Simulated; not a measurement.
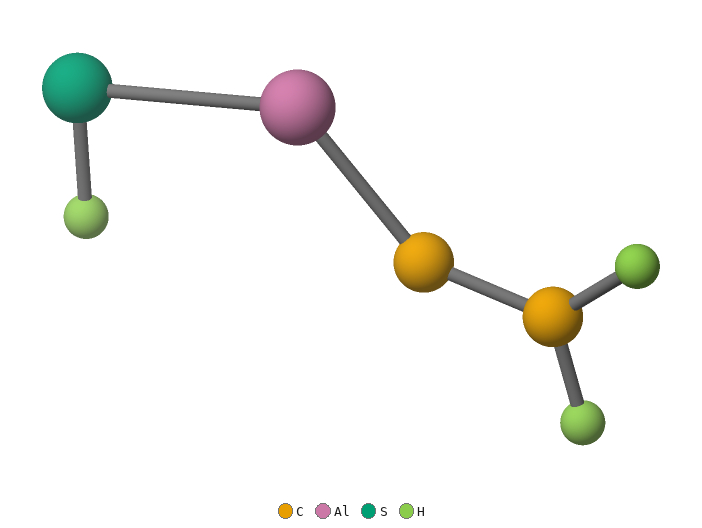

Computed geometry: PBE-D4/def2-SVP optimisation. No frequency run is at hand to confirm it as a minimum. Level of theory: RKS PBE-D4/def2-SVP.

Computed properties:

The species is C₂H₃AlS.
- dipole moment: 1.15 D
- dispersion correction: −14.9 kJ/mol

Cost: the run behind this (7 atoms in its input) needed 22 s of wall time on 2 threads of Arm Neoverse V1. The host was shared with other jobs. The program was a development build.
